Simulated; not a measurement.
Molecular dynamics, with input and output: C2H10FNSi2 (part 1 of 2)

The run: molecular dynamics of C2H10FNSi2, SMILES C[SiH](F)CN[SiH3]. Method and program: RKS B3LYP/STO-3G.

One setting was made poor on purpose. It belongs to a series of runs on one base structure; here: dynamics from the start.

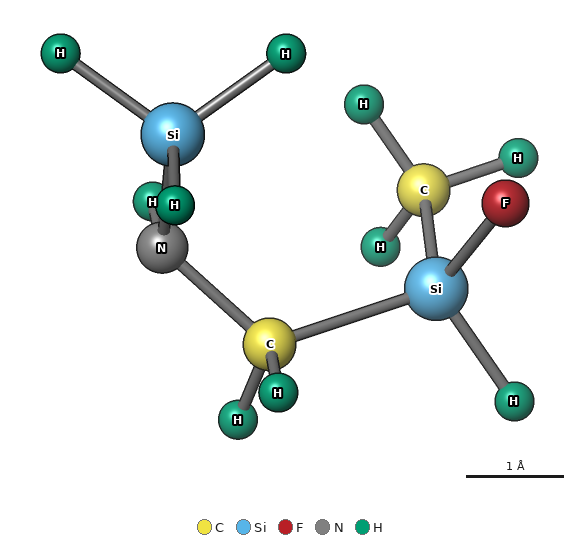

Fig. 1: The structure as given in the input (ball-and-stick view, seen at a tilt). Bond lengths as drawn: C–H 1.10 to 1.11 Å, C–N 1.51 Å, C–Si 1.88 to 1.92 Å, F–Si 1.65 Å, H–N 1.05 Å, H–Si 1.44 to 1.45 Å and N–Si 1.78 Å.

Input:
```yaml
crystal:
  periodic: [false, false, false]
  atoms:
    - { symbol: C, position_ang: [1.007258, 1.112966, 1.710695] }
    - { symbol: Si, position_ang: [1.420929, -0.222654, 0.45143] }
    - { symbol: F, position_ang: [1.010406, -1.697074, 1.055207] }
    - { symbol: C, position_ang: [0.498539, 0.104517, -1.195797] }
    - { symbol: "N", position_ang: [-0.986771, 0.373431, -1.173619] }
    - { symbol: Si, position_ang: [-2.047295, -0.993951, -0.778035] }
    - { symbol: H, position_ang: [1.30664, 2.100858, 1.33773] }
    - { symbol: H, position_ang: [-0.067025, 1.152407, 1.930902] }
    - { symbol: H, position_ang: [1.532163, 0.945273, 2.659553] }
    - { symbol: H, position_ang: [2.851291, -0.203623, 0.192354] }
    - { symbol: H, position_ang: [0.667382, -0.749445, -1.877173] }
    - { symbol: H, position_ang: [0.989073, 0.972871, -1.67717] }
    - { symbol: H, position_ang: [-1.157401, 1.188347, -0.532154] }
    - { symbol: H, position_ang: [-3.407986, -0.512744, -0.827895] }
    - { symbol: H, position_ang: [-1.826993, -2.022621, -1.766818] }
    - { symbol: H, position_ang: [-1.813211, -1.571057, 0.534992] }
basis:
  gaussian: { orbitals: STO-3G }
hamiltonian:
  xc: b3lyp
md:
  timestep: 4.0
  n_steps: 40
  ensemble: nvt_nose_hoover
  temperature: 700.0
  initial_velocities: maxwell_boltzmann
  seed: 217776
```

Command:
```bash
dft run input.yaml --threads 1 --pin off --max-ram 2048MiB --backend cpu --events-out ev --progress --plain --runs-dir out
```

The program's output:
```
Engine: dft, aarch64-unknown-linux-gnu
Functional definition: B3LYP
  parameter a0 = 0.2
  parameter ax = 0.72
  parameter ac = 0.81
  exchange = (1 - a0 - ax)*slater_x + ax*b88_x + a0*exact_x
  correlation = (1 - ac)*vwn_rpa_c + ac*lyp_c
683 factors; integrals over basis functions are off by at most 9.8e-6 eV
mean field evaluation 1: about -21930.1133 eV, gradient 2.9e1 eV
mean field evaluation 2: about -21930.0883 eV, gradient 3.1e1 eV
mean field evaluation 4: about -21933.0304 eV, gradient 7.2e-1 eV
mean field evaluation 8: about -21932.9671 eV, gradient 3.1e-2 eV
mean field -21932.96714875 eV, -806.0216760175 hartree, gradient 2.6e-5 eV, S^2 0.000000; 0 other end points of the search recorded, 0 dependent functions left out
the calculation of the forces begins
reference -21932.96737308 eV, -806.0216842616 hartree; 33, 33 occupied and 15, 15 virtual orbitals, 683 factors
md step     0: t =     0.00 fs  T =   700.0 K  F+E_penalty+E_count = -21932.96714875 eV  E_kin = 1.266748 eV  conserved = -21931.70040076 eV  (22 SCF iters)
these checks for a lower state are left out or cut short: starts, cluster_reference, orbital_swaps, neighbouring_geometries, increment
683 factors; integrals over basis functions are off by at most 1.3e-5 eV
mean field evaluation 16: about -21931.2597 eV, gradient 1.9e-1 eV
mean field -21931.18612188 eV, -805.9562244871 hartree, gradient 2.3e-5 eV, S^2 0.000000; 0 other end points of the search recorded, 0 dependent functions left out
[... from here on the field's lines of each further geometry are left out, up to the last ...]
md step     1: t =     4.00 fs  T =   865.7 K  F+E_penalty+E_count = -21931.18612188 eV  E_kin = 1.566596 eV  conserved = -21929.61937702 eV  (23 SCF iters)
md step     2: t =     8.00 fs  T = 37678.6 K  F+E_penalty+E_count = -21912.61638990 eV  E_kin = 68.184628 eV  conserved = -21842.92106538 eV  (33 SCF iters)
md step     3: t =    12.00 fs  T = 158550.0 K  F+E_penalty+E_count = -21891.95824243 eV  E_kin = 286.918393 eV  conserved = -21544.15094350 eV  (124 SCF iters)
md step     4: t =    16.00 fs  T = 144171.6 K  F+E_penalty+E_count = -21887.87902215 eV  E_kin = 260.898755 eV  conserved = -21434.76447453 eV  (197 SCF iters)
md step     5: t =    20.00 fs  T = 178608.2 K  F+E_penalty+E_count = -21880.13134237 eV  E_kin = 323.216618 eV  conserved = -21198.22509636 eV  (1300 SCF iters)
md step     6: t =    24.00 fs  T = 255046.3 K  F+E_penalty+E_count = -21886.02338988 eV  E_kin = 461.542020 eV  conserved = -20752.55750983 eV  (524 SCF iters)
md step     7: t =    28.00 fs  T = 116034.9 K  F+E_penalty+E_count = -21882.94529528 eV  E_kin = 209.981334 eV  conserved = -20752.36923215 eV  (258 SCF iters)
md step     8: t =    32.00 fs  T = 59718.2 K  F+E_penalty+E_count = -21882.97586251 eV  E_kin = 108.068467 eV  conserved = -20752.58791239 eV  (244 SCF iters)
md step     9: t =    36.00 fs  T = 33826.1 K  F+E_penalty+E_count = -21883.35979052 eV  E_kin = 61.212986 eV  conserved = -20752.81132778 eV  (393 SCF iters)
md step    10: t =    40.00 fs  T = 20677.0 K  F+E_penalty+E_count = -21883.29483659 eV  E_kin = 37.417889 eV  conserved = -20752.51759913 eV  (379 SCF iters)
md step    11: t =    44.00 fs  T = 13610.8 K  F+E_penalty+E_count = -21884.03525096 eV  E_kin = 24.630731 eV  conserved = -20752.60360652 eV  (210 SCF iters)
md step    12: t =    48.00 fs  T =  9173.1 K  F+E_penalty+E_count = -21883.90703213 eV  E_kin = 16.600067 eV  conserved = -20752.46935353 eV  (672 SCF iters)
md step    13: t =    52.00 fs  T =  6553.2 K  F+E_penalty+E_count = -21884.41111058 eV  E_kin = 11.859004 eV  conserved = -20752.66848899 eV  (475 SCF iters)
md step    14: t =    56.00 fs  T =  4585.0 K  F+E_penalty+E_count = -21883.84054010 eV  E_kin = 8.297240 eV  conserved = -20752.38728036 eV  (340 SCF iters)
md step    15: t =    60.00 fs  T =  3513.6 K  F+E_penalty+E_count = -21884.19789526 eV  E_kin = 6.358353 eV  conserved = -20752.48494214 eV  (357 SCF iters)
md step    16: t =    64.00 fs  T =  2750.4 K  F+E_penalty+E_count = -21884.38550628 eV  E_kin = 4.977165 eV  conserved = -20752.47360946 eV  (285 SCF iters)
md step    17: t =    68.00 fs  T =  2275.1 K  F+E_penalty+E_count = -21884.85264236 eV  E_kin = 4.117058 eV  conserved = -20752.61421363 eV  (636 SCF iters)
md step    18: t =    72.00 fs  T =  1752.7 K  F+E_penalty+E_count = -21884.72492921 eV  E_kin = 3.171809 eV  conserved = -20752.53907158 eV  (442 SCF iters)
md step    19: t =    76.00 fs  T =  1402.0 K  F+E_penalty+E_count = -21884.72484511 eV  E_kin = 2.537068 eV  conserved = -20752.51403460 eV  (421 SCF iters)
md step    20: t =    80.00 fs  T =  1089.8 K  F+E_penalty+E_count = -21884.64919123 eV  E_kin = 1.972101 eV  conserved = -20752.51113094 eV  (566 SCF iters)
md step    21: t =    84.00 fs  T =   992.2 K  F+E_penalty+E_count = -21885.00443175 eV  E_kin = 1.795608 eV  conserved = -20752.65207983 eV  (375 SCF iters)
md step    22: t =    88.00 fs  T =   838.7 K  F+E_penalty+E_count = -21884.88624595 eV  E_kin = 1.517679 eV  conserved = -20752.48550662 eV  (554 SCF iters)
md step    23: t =    92.00 fs  T =   776.3 K  F+E_penalty+E_count = -21885.10266249 eV  E_kin = 1.404800 eV  conserved = -20752.53997327 eV  (521 SCF iters)
md step    24: t =    96.00 fs  T =   639.3 K  F+E_penalty+E_count = -21885.02628508 eV  E_kin = 1.156866 eV  conserved = -20752.48172389 eV  (374 SCF iters)
md step    25: t =   100.00 fs  T =   573.7 K  F+E_penalty+E_count = -21885.18916406 eV  E_kin = 1.038267 eV  conserved = -20752.57450508 eV  (280 SCF iters)
md step    26: t =   104.00 fs  T =   485.9 K  F+E_penalty+E_count = -21885.15758354 eV  E_kin = 0.879335 eV  conserved = -20752.54404345 eV  (384 SCF iters)
md step    27: t =   108.00 fs  T =   391.2 K  F+E_penalty+E_count = -21884.89037380 eV  E_kin = 0.708013 eV  conserved = -20752.32298821 eV  (524 SCF iters)
md step    28: t =   112.00 fs  T =   410.6 K  F+E_penalty+E_count = -21885.16356815 eV  E_kin = 0.742987 eV  conserved = -20752.45105806 eV  (989 SCF iters)
md step    29: t =   116.00 fs  T =   323.0 K  F+E_penalty+E_count = -21884.93678648 eV  E_kin = 0.584486 eV  conserved = -20752.28630695 eV  (502 SCF iters)
md step    30: t =   120.00 fs  T =   336.9 K  F+E_penalty+E_count = -21885.09695712 eV  E_kin = 0.609754 eV  conserved = -20752.33749831 eV  (595 SCF iters)
md step    31: t =   124.00 fs  T =   271.7 K  F+E_penalty+E_count = -21885.08220773 eV  E_kin = 0.491622 eV  conserved = -20752.36681978 eV  (399 SCF iters)
md step    32: t =   128.00 fs  T =   232.6 K  F+E_penalty+E_count = -21885.17347749 eV  E_kin = 0.420947 eV  conserved = -20752.46968565 eV  (506 SCF iters)
md step    33: t =   132.00 fs  T =   232.4 K  F+E_penalty+E_count = -21885.28586171 eV  E_kin = 0.420546 eV  conserved = -20752.52997987 eV  (779 SCF iters)
md step    34: t =   136.00 fs  T =   186.9 K  F+E_penalty+E_count = -21885.16494744 eV  E_kin = 0.338303 eV  conserved = -20752.44584955 eV  (681 SCF iters)
md step    35: t =   140.00 fs  T =   226.7 K  F+E_penalty+E_count = -21885.30840447 eV  E_kin = 0.410268 eV  conserved = -20752.47401847 eV  (494 SCF iters)
md step    36: t =   144.00 fs  T =   172.0 K  F+E_penalty+E_count = -21885.06202744 eV  E_kin = 0.311308 eV  conserved = -20752.28654089 eV  (648 SCF iters)
md step    37: t =   148.00 fs  T =   193.4 K  F+E_penalty+E_count = -21885.14075964 eV  E_kin = 0.349988 eV  conserved = -20752.29112613 eV  (518 SCF iters)
md step    38: t =   152.00 fs  T =   209.0 K  F+E_penalty+E_count = -21885.20376665 eV  E_kin = 0.378259 eV  conserved = -20752.28824366 eV  (501 SCF iters)
md step    39: t =   156.00 fs  T =   149.2 K  F+E_penalty+E_count = -21884.98101641 eV  E_kin = 0.270053 eV  conserved = -20752.14151862 eV  (511 SCF iters)
the calculation of the forces begins
reference -21885.15385028 eV, -804.2645697077 hartree; 33, 33 occupied and 15, 15 virtual orbitals, 628 factors
628 factors; integrals over basis functions are off by at most 4.4e-5 eV
mean field evaluation 1536: about -21885.1532 eV, gradient 3.2e-10 eV
mean field evaluation 1568: about -21885.1390 eV, gradient 6.9e-2 eV
mean field evaluation 1600: about -21885.1521 eV, gradient 1.1e-1 eV
mean field evaluation 1632: about -21861.8000 eV, gradient 3.2e1 eV
mean field evaluation 1664: about -21883.2488 eV, gradient 1.6e1 eV
mean field evaluation 1696: about -21885.1498 eV, gradient 2.3e-2 eV
mean field evaluation 1728: about -21882.1451 eV, gradient 2.1e1 eV
mean field evaluation 1760: about -21885.1478 eV, gradient 3.5e-2 eV
mean field evaluation 1792: about -21885.1350 eV, gradient 7.9e-2 eV
mean field evaluation 1824: about -21885.1533 eV, gradient 5.7e-6 eV
mean field -21885.15328024 eV, -804.2645487592 hartree, gradient 2.4e-6 eV, S^2 0.000000; 8 other end points of the search recorded, 0 dependent functions left out
the calculation of the forces begins
reference -21885.15389488 eV, -804.2645713467 hartree; 33, 33 occupied and 15, 15 virtual orbitals, 628 factors
md step    40: t =   160.00 fs  T =   203.7 K  F+E_penalty+E_count = -21885.15328024 eV  E_kin = 0.368617 eV  conserved = -20752.18455602 eV  (2178 SCF iters)
```

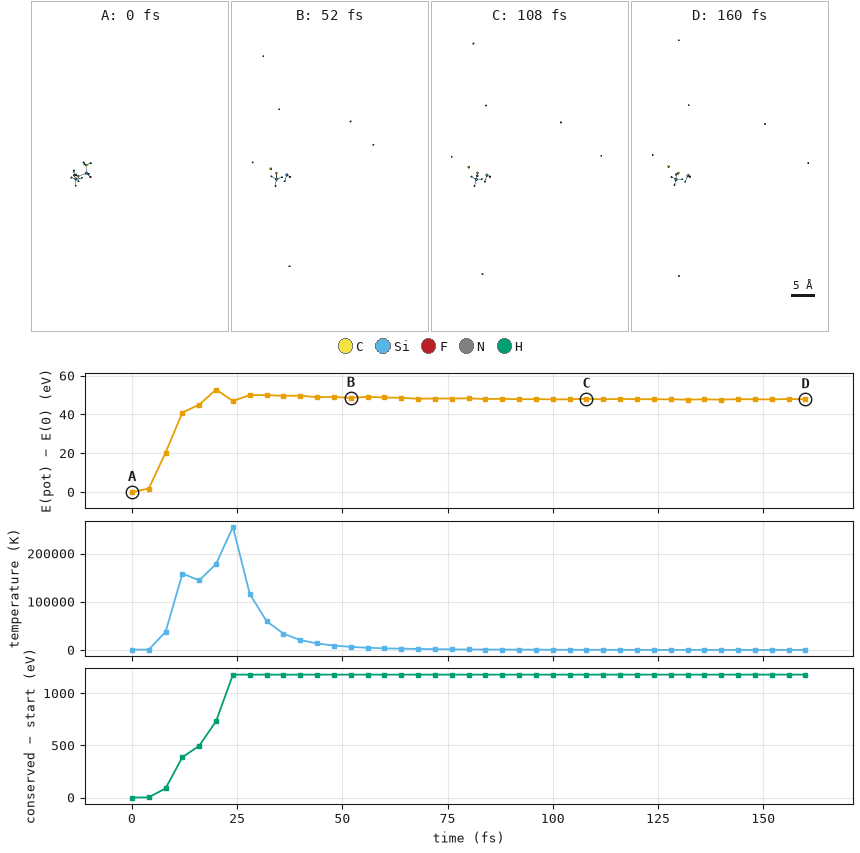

Fig. 2: Frames of the molecular dynamics (ball-and-stick, seen at a tilt) above the curves, on which the letters mark them. The trajectory kept here has 41 frames over 160 fs. The temperature starts at 700 K, ranges from 149 to 255046 K and averages 425 K over the second half. The potential energy ends 47.814 eV above its first value. The conserved quantity stays within 1200 eV. After an unweighted best fit of the last frame on the first, the root-mean-square displacement is 17.61 Å, and H7 has moved furthest (48.67 Å).

```
Total energy: -21885.15389488 eV, -804.2645713467 hartree
Atom 0 at     2.440774     3.531245    -3.548413 Å, force     0.002849     0.000074     0.002638 eV/Å
Atom 1 at     2.016536    -0.787871     0.126030 Å, force    -0.099821     0.395006     0.098688 eV/Å
Atom 2 at     0.881701    -1.590291     1.039535 Å, force     0.084862     0.031732    -0.303701 eV/Å
Atom 3 at     0.340825     0.382510    -0.916341 Å, force    -5.813780    -1.857293    -0.016923 eV/Å
Atom 4 at    -0.892226     0.024956    -0.963032 Å, force     6.806626     2.109507     0.088969 eV/Å
Atom 5 at    -2.036136    -1.291202    -0.914717 Å, force    -3.177579     1.173239     3.390906 eV/Å
Atom 6 at   -25.636055   -21.812374    42.812525 Å, force     0.000186     0.000697    -0.000625 eV/Å
Atom 7 at   -18.877956     6.444632    18.369677 Å, force    -0.000049    -0.000657     0.000481 eV/Å
Atom 8 at    13.174833     3.159065    17.132310 Å, force    -0.001068     0.001352    -0.000374 eV/Å
Atom 9 at     1.877541    -1.660210    -1.090408 Å, force    -0.030699    -0.160758     0.011549 eV/Å
Atom 10 at     2.599543   -19.121090   -12.679414 Å, force     0.000031     0.001804     0.000590 eV/Å
Atom 11 at     4.320139     8.333450    -6.898251 Å, force    -0.002815    -0.007592     0.004085 eV/Å
Atom 12 at    -2.343625    25.455903    14.400420 Å, force     0.000931    -0.001542     0.000092 eV/Å
Atom 13 at    -3.457178    -0.668612    -0.932974 Å, force     2.033468    -0.970513    -0.106965 eV/Å
Atom 14 at    -1.787411    -2.124374    -1.973421 Å, force     0.398849    -1.317586    -1.838933 eV/Å
Atom 15 at    -1.791726    -1.974109     0.413462 Å, force    -0.201992     0.602531    -1.330474 eV/Å
Dipole moment:     0.465641    -0.025806    -2.715463 e Å
```

Trajectory as extended XYZ (Å, eV, eV/Å), 13 of the 41 frames kept, from step=0 to step=40:
```
16
Properties=species:S:1:pos:R:3:forces:R:3 step=0 time_fs=0.0 energy=-21932.96715 temperature=700.0
C     1.0073    1.1130    1.7107    0.0001   0.0019  -0.0031
Si    1.4209   -0.2227    0.4514   -0.0138  -0.0076   0.0155
F     1.0104   -1.6971    1.0552    0.0049   0.0060  -0.0046
C     0.4985    0.1045   -1.1958    0.0110   0.0018  -0.0076
N    -0.9868    0.3734   -1.1736    0.0015   0.0030   0.0011
Si   -2.0473   -0.9940   -0.7780    0.0048  -0.0020  -0.0012
H     1.3066    2.1009    1.3377   -0.0009  -0.0010   0.0025
H    -0.0670    1.1524    1.9309    0.0006  -0.0008  -0.0001
H     1.5322    0.9453    2.6596    0.0009  -0.0001   0.0013
H     2.8513   -0.2036    0.1924   -0.0027   0.0022  -0.0059
H     0.6674   -0.7494   -1.8772   -0.0021   0.0004  -0.0002
H     0.9891    0.9729   -1.6772    0.0015  -0.0030  -0.0034
H    -1.1574    1.1883   -0.5322    0.0022   0.0011   0.0025
H    -3.4080   -0.5127   -0.8279   -0.0061  -0.0001   0.0014
H    -1.8270   -2.0226   -1.7668    0.0001  -0.0021  -0.0033
H    -1.8132   -1.5711    0.5350   -0.0021   0.0002   0.0051
16
Properties=species:S:1:pos:R:3:forces:R:3 step=3 time_fs=12.0 energy=-21891.95824 temperature=158550.0
C     0.7101    1.0016    1.5369   36.4837  -5.0455 -30.4245
Si    1.3753   -0.2345    0.4551   -0.2865   1.2961   2.8153
F     0.9606   -1.6825    1.0227   -0.5813  -1.4846   0.0427
C     0.3876    0.2685   -1.0683   -9.4195  -1.1383  -3.8515
N    -0.9437   -0.0165   -1.3426   17.2998  11.0303  -1.6869
Si   -1.9646   -0.9700   -0.7460   -6.8223  -7.3494   3.6431
H     1.4352    2.8239    0.8883   -1.8350  -4.4407   1.5748
H     0.1635    1.1496    1.9970  -34.0151   9.0628  28.3417
H     4.0771    1.5616    5.7180   -0.0152   0.0122  -0.0098
H     2.7636   -0.3280    0.2726    1.1893   0.4303  -0.6706
H     1.0316   -4.7449   -4.1812    0.0016   0.0234   0.0080
H     1.6162    2.5775   -2.9856   -0.1225  -0.2658   0.1944
H    -1.3193    6.4706    2.6455    0.0144  -0.0143   0.0074
H    -3.3120   -0.6642   -0.5576   -1.4094   0.7948  -0.3374
H    -1.6513   -1.8427   -1.7838   -1.0207  -2.4777  -0.9075
H    -1.5597   -1.5232    0.4778    0.5387  -0.4335   1.2607
```

Cost: the B3LYP/STO-3G dynamics run behind this (16 atoms in its input) took 22 min of wall time on one thread of Arm Neoverse V1, with a peak memory of 0.17 GiB. The host was shared with other jobs. The program was a development build.
